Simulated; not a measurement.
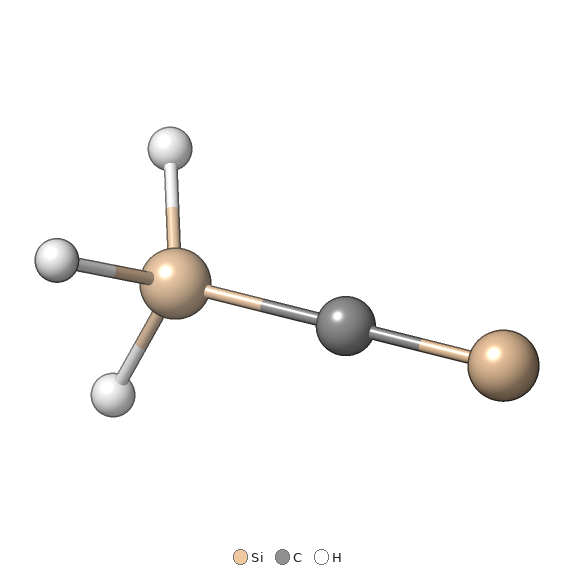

Charge −1, singlet. The computed structure is the end point of a PBE0-D4/def2-TZVPD optimisation. No frequency run is at hand to confirm it as a minimum. Properties computed with RKS PBE0-D4/def2-TZVPPD.

What does the calculation give?

The species is CH₃Si₂⁻.
- HOMO energy (Kohn–Sham orbital): −1.17 eV

Run time: the PBE0-D4/def2-TZVPPD run behind this (6 atoms in its input) took 3.3 s (wall time) on 2 threads of Arm Neoverse V1. The host was shared, so the time is rough. The program was a development build.
